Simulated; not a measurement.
A series of calculations on BNH4F

Part 1: Relaxation

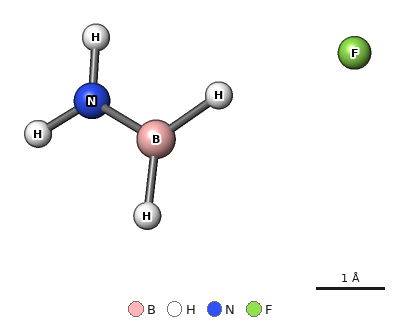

This is the input geometry for a relaxation of BNH₄F (multiplicity 2). The picture is a ball-and-stick view, seen at a tilt.

The run was meant to prepare an end point of a later path (reaction) calculation, from a guessed geometry; whether the relaxed structure still is that end point isn't judged here.

Level of theory: UHF/def2-SVP.

Input file:
```yaml
crystal:
  periodic: [false, false, false]
  atoms:
    - { symbol: B, position_ang: [-0.050411, 0.016321, -0.086578] }
    - { symbol: H, position_ang: [0.010059, -0.39074, 1.035556] }
    - { symbol: H, position_ang: [0.927706, 0.435599, -0.645241] }
    - { symbol: "N", position_ang: [-1.26977, -0.001593, -0.755612] }
    - { symbol: H, position_ang: [-2.114365, -0.336152, -0.340382] }
    - { symbol: H, position_ang: [-1.385583, 0.323837, -1.692632] }
    - { symbol: F, position_ang: [-0.032037, -0.047272, 3.13489] }
magnetization:
  spin_polarized: true
  initial_magnetization: 1
basis:
  gaussian: { orbitals: def2-SVP }
hamiltonian:
  xc: hf
relax:
  f_tol: 0.03
  max_steps: 50
```

Command:
```bash
dft run input.yaml --threads 1 --pin off --max-ram 2048MiB --backend cpu --events-out ev --progress --plain --runs-dir out
```

What does the optimiser find from here?

Answer. The energy falls by 1.51 kcal/mol in 19 accepted moves (22 points after the start). Largest force component: 0.24 eV/Å at the start, 0.013 eV/Å at the end. The line search rejected the trial steps at points 4, 7, 11 of the run, counted from 0. The forces were under the threshold at step 5 (counted from 0), but the run went on from there. H2 moves most after the best rigid fit: 1.00 Å. Largest moves by element: H 1.00 Å, F 0.73 Å, B 0.28 Å, N 0.13 Å. Among the contacts that change: B1–H2 1.195 → 1.202 Å.

Final geometry:

```xyz
7

B     0.0377   -0.2225   -0.1935
H     0.2597   -1.1876    0.4879
H     0.9220    0.5295   -0.5064
N    -1.2568    0.0239   -0.6309
H    -2.0317   -0.5637   -0.4036
H    -1.4998    0.8055   -1.2031
F    -0.3456    0.6150    3.0995
```

After the run, drawn alike:

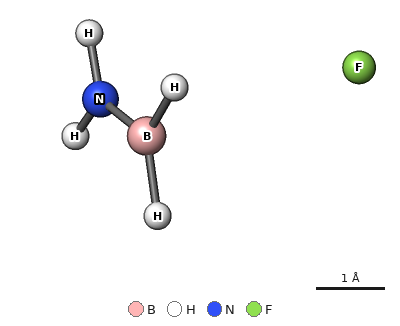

Limits of the set-up: Hartree-Fock leaves out electron correlation.

Part 2: Relaxation

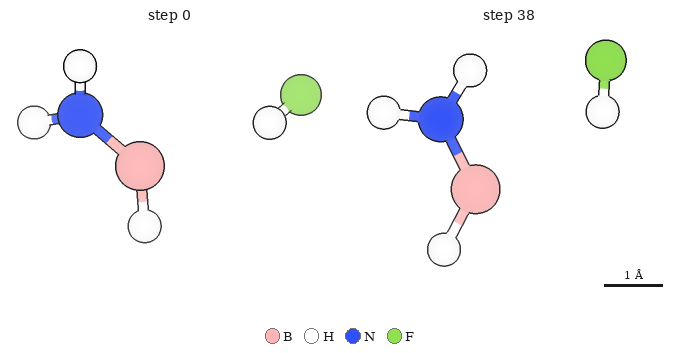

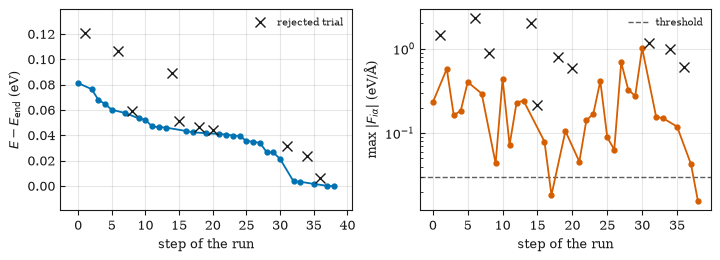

First and last geometry of a relaxation of BNH₄F (multiplicity 2), with the history of the run. Style: ball-and-stick. Shown at a tilt.

The run was meant to prepare an end point of a later path (reaction) calculation, from a guessed geometry; whether the relaxed structure still is that end point isn't judged here.

Method: UHF/def2-SVP.

Input
```yaml
crystal:
  periodic: [false, false, false]
  atoms:
    - { symbol: B, position_ang: [-0.080782, -0.195405, -0.339937] }
    - { symbol: H, position_ang: [0.175526, -0.350128, 2.031987] }
    - { symbol: H, position_ang: [0.943222, 0.331067, -0.661883] }
    - { symbol: "N", position_ang: [-1.319467, -0.027635, -0.908798] }
    - { symbol: H, position_ang: [-2.127133, -0.528507, -0.595098] }
    - { symbol: H, position_ang: [-1.49833, 0.62501, -1.647864] }
    - { symbol: F, position_ang: [-0.007436, 0.145598, 2.771594] }
magnetization:
  spin_polarized: true
  initial_magnetization: 1
basis:
  gaussian: { orbitals: def2-SVP }
hamiltonian:
  xc: hf
relax:
  f_tol: 0.03
  max_steps: 50
```

Launched with:
```bash
dft run input.yaml --threads 1 --pin off --max-ram 2048MiB --backend cpu --events-out ev --progress --plain --runs-dir out
```

Did the run converge, and what did it change?

It converged. The largest move after the best rigid fit is that of H5, 1.05 Å. Largest moves by element: H 1.05 Å, F 1.00 Å, B 0.52 Å, N 0.40 Å. Over 28 accepted moves (38 points after the start) the energy falls by 0.081 eV. The largest force component goes from 0.23 to 0.015 eV/Å. The line search rejected the trial steps at points 1, 6, 8, 14, 15, 18, 20, 31 and more of the run, counted from 0. The forces were under the threshold at step 17 (counted from 0), but the run went on from there.

Limits of the set-up: the start holds two separate molecules, 2.4 Å apart at their closest, whose relative position is a soft coordinate and is computed without a dispersion correction; Hartree-Fock leaves out electron correlation.

Part 3: Path

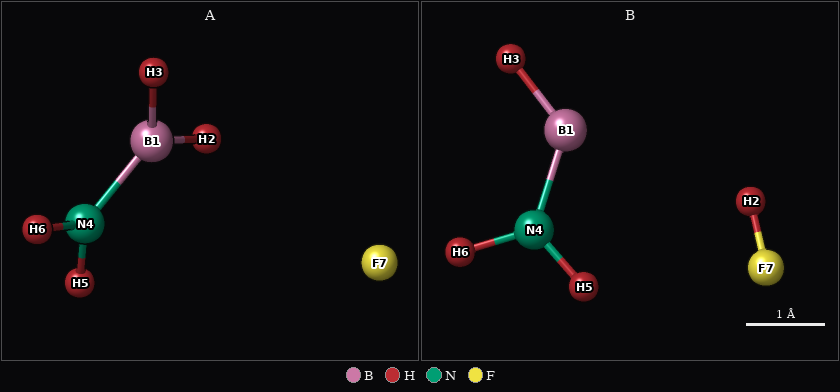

The two relaxed end points of a path for BNH4F (multiplicity 2), made up at the start of BNH4 and F. A ball-and-stick model, seen face on.

All numbers below come from UHF/def2-SVP.

Settings: 5 movable images; climbing image; force threshold 0.03 eV/Å; iteration limit 60.

Start:
```xyz
7

B     0.0416   -0.1992   -0.2024
H     0.2971   -1.1709    0.4574
H     0.9011    0.5846   -0.5065
N    -1.2630    0.0181   -0.6250
H    -2.0186   -0.5964   -0.4039
H    -1.5333    0.8036   -1.1793
F    -0.3393    0.5602    3.1097
```

End:
```xyz
7

B     0.2561    0.1650   -0.5650
H     0.0513   -0.5074    1.9428
H     0.9506    0.4081   -1.5090
N    -1.1187    0.1797   -0.5435
H    -1.6499   -0.0329    0.2782
H    -1.6763    0.4032   -1.3455
F    -0.7275   -0.6157    2.3920
```

**Predict the minimum-energy path and its barrier.**

The energy climbs by 66.1 kJ/mol to image 3 and then falls by 104.6 kJ/mol, so the end point sits at −38.5 kJ/mol. A hydrogen atom shifts from one atom to another. Breaking: B1–H2 (1.20 → 1.32 at the top → 2.60 Å). Forming: H2–F7 (3.23 → 1.28 at the top → 0.91 Å). The band converged in 26 iterations, with a climbing image at the top. At the top, the vibrational analysis gives one imaginary mode (2174i cm⁻¹), as a transition state must have.

Energies of the converged images:

```csv
image,path (Å),E (kJ/mol)
0,0.00,0.0
1,0.80,0.9
2,1.59,4.3
3,2.39,66.1
4,2.95,-26.2
5,3.51,-36.4
6,4.06,-38.5
```

The geometry at the top of the path:

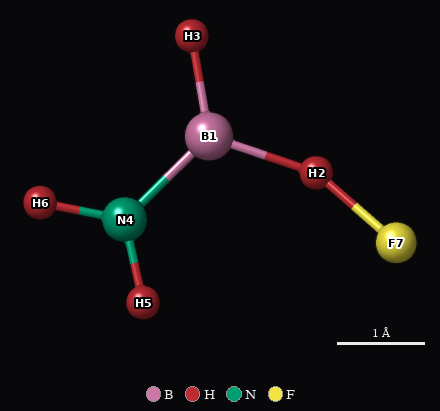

Limits of the set-up: the start holds two separate molecules, 3.2 Å apart at their closest, whose relative position is a soft coordinate and is computed without a dispersion correction; Hartree-Fock leaves out electron correlation.

Timing: 4 timed runs behind this took 15 to 63 s of wall time each, on one thread of Intel Xeon 6975P-C (Granite Rapids). The hosts were shared, and the program was a development build.
